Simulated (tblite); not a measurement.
## Run report: BaS, single-point calculation

BaS (2 atoms in the cell), computed with GFN1-xTB tight binding on a periodic cluster of cells at the zone centre (tblite 0.8.0).

The structure was built on a prototype by a generator. The run did not end well. The geometry comes from this level: r2SCAN.

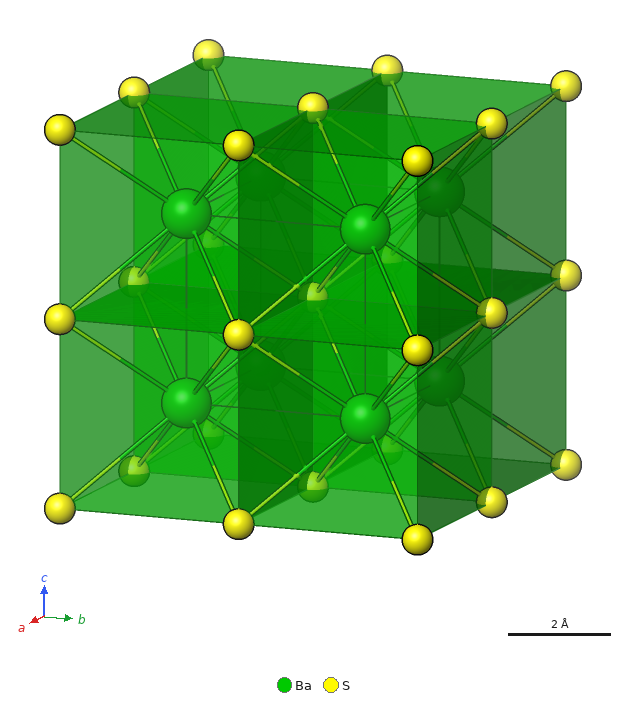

Fig. 1: The structure (polyhedral view of the cell of the calculation, seen slightly off an axis; polyhedra are completed across the faces of the cell).

### What the run reported

- outcome: ended with an error
- space group (tolerance 0.01 Å): Pm-3m (221)
- hardware: 1 thread of Arm Neoverse V1, 24 GiB of memory available, shared host
- wall time: 1.5 s
- peak memory: 0.12 GiB

The run ended with an error.

### The input
```python
import json
from ase import Atoms
from ase.build import make_supercell
from ase.units import Bohr, GPa, Hartree
from tblite.interface import Calculator

atoms = Atoms(['Ba', 'S'],
              cell=[[3.833758, 0.0, 0.0], [0.0, 3.833758, 0.0], [0.0, 0.0, 3.833758]],
              scaled_positions=[[0.0, 0.0, -0.0], [0.5, 0.5, 0.5]],
              pbc=True)
cluster = make_supercell(atoms, [[3, 0, 0], [0, 3, 0], [0, 0, 3]])
calc = Calculator('GFN1-xTB', cluster.numbers, cluster.positions / Bohr, lattice=cluster.cell[:] / Bohr, periodic=cluster.pbc)
calc.set('temperature', 0.02 / Hartree)
calc.set('max-iter', 150)
res = calc.singlepoint()
levels = res.get('orbital-energies') * Hartree
nv = round(res.get('orbital-occupations').sum() / 2)
cells = len(cluster) // len(atoms)
out = {'energy_per_cell': res.get('energy') * Hartree / cells, 'homo': levels[nv - 1], 'lumo': levels[nv],
       'stress': (-res.get('virial') * Hartree / cluster.get_volume() / GPa).tolist(), 'charges': res.get('charges')[:len(atoms)].tolist(), 'electrons': 2 * nv / cells}
json.dump(out, open('results.json', 'w'))
for key, value in out.items():
    print(key, value)
```

Command:
```bash
python run.py
```

### Log
```
------------------------------------------------------------
  cycle        total energy    energy error   density error
------------------------------------------------------------
      1    -0.1952074279920   0.0000000E+00   0.0000000E+00
------------------------------------------------------------

tblite.exceptions.TBLiteRuntimeError: (sygvd) failed to solve eigenvalue problem. info=128
```
